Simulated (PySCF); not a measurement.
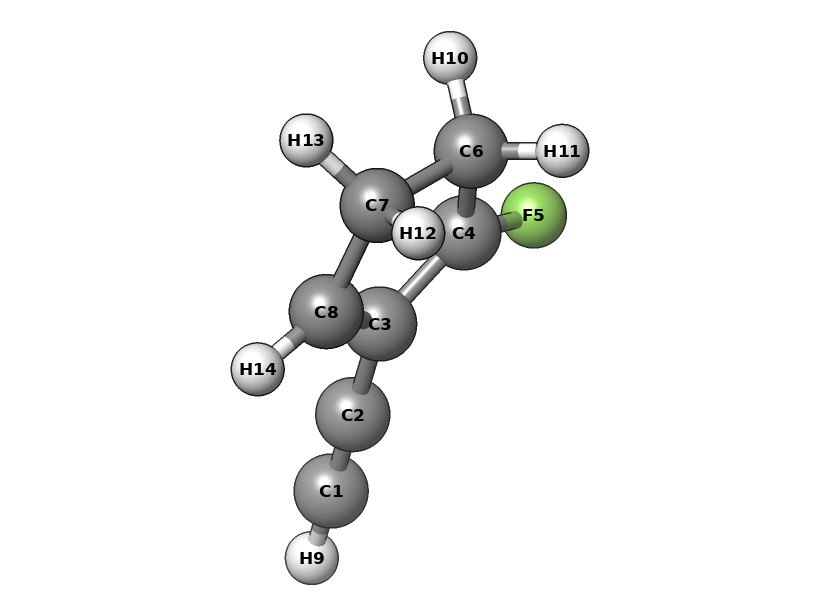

Charge 0, doublet. The computed structure is the end point of a GFN2-xTB optimisation. No frequency run is at hand to confirm it as a minimum. Level of theory: UKS B3LYP, pcH-1 on C F H, non-relativistic (PySCF 2.14.0). Fermi-contact and spin-dipolar terms alone, no spin-orbit part.

Which nucleus has the largest dipolar (anisotropic) hyperfine coupling?

19F at F5: principal values −162.1, −132.3, 294.4 MHz.

List the isotropic and dipolar parts for the nuclei with the largest dipolar parts, one of each equivalent set.

```
atom  isotope  a_iso (MHz)     dipolar part (MHz)
  F5      19F         92.4  −162.1, −132.3, 294.4
  C8      13C         58.6    −54.8, −53.2, 108.0
  C4      13C         64.7    −53.5, −53.0, 106.5
 H14       1H        −45.9       −26.9, 0.0, 26.9
  C3      13C        −49.3      −26.5, 12.2, 14.2
  C1      13C         −6.7        −10.3, 3.2, 7.2
 H12       1H         70.0        −4.0, −2.1, 6.1
 H10       1H         69.6        −3.6, −2.0, 5.6
```

Timing: the PySCF run behind this (14 atoms in its input) took 68 s (wall time) on one thread of Arm Neoverse V1, with a peak memory of 0.96 GiB. The host was shared, so the time is rough.
